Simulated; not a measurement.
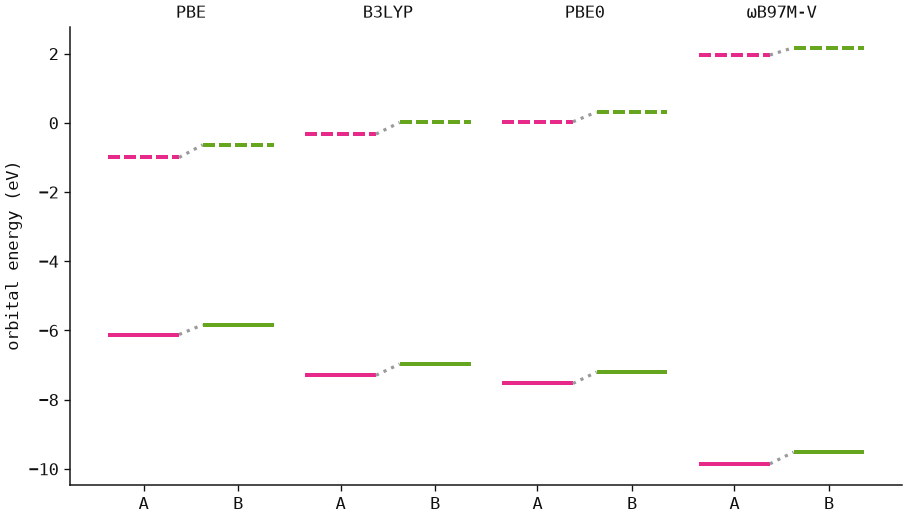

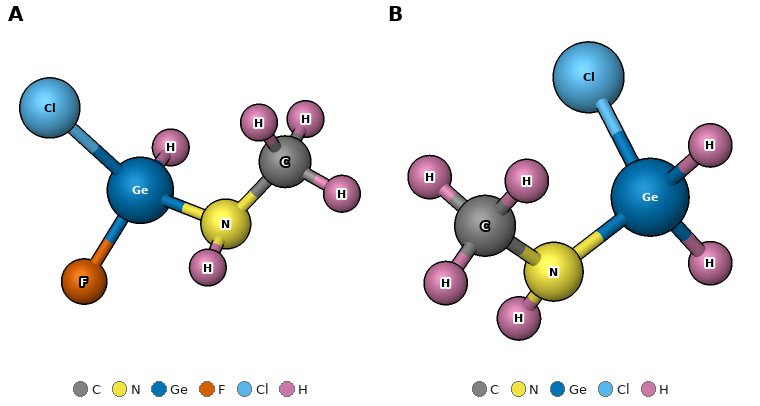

One change: A, CH₅ClFGeN (SMILES C[NH][Ge@@H]([F])[Cl]), becomes B, CH₆ClGeN (SMILES C[NH][GeH2][Cl]). F on Ge is replaced by H. HOMO (solid) and LUMO (dashed) computed in def2-TZVPP at PBE0-D4/def2-TZVP geometries, both minima by their frequencies, gas phase. Empty levels above zero depend strongly on the basis.

Question: What does the change do to HOMO and LUMO?

Answer: PBE: the HOMO rises by 0.28 eV, the LUMO rises by 0.37 eV, and the separation goes from 5.12 to 5.20 eV. B3LYP: the HOMO rises by 0.33 eV, the LUMO rises by 0.34 eV, and the separation goes from 6.97 to 6.98 eV. PBE0: the HOMO rises by 0.33 eV, the LUMO rises by 0.28 eV, and the separation goes from 7.56 to 7.52 eV. ωB97M-V: the HOMO rises by 0.34 eV, the LUMO rises by 0.21 eV, and the separation goes from 11.82 to 11.69 eV.

Question: Do the functionals agree on the effect?

Answer: They agree on the direction for both levels; the HOMO shift lies between 0.28 and 0.34 eV and the LUMO shift between 0.21 and 0.37 eV, while the separations themselves differ by up to 6.7 eV between functionals.

Known limits of this run: one conformer of each flexible molecule.
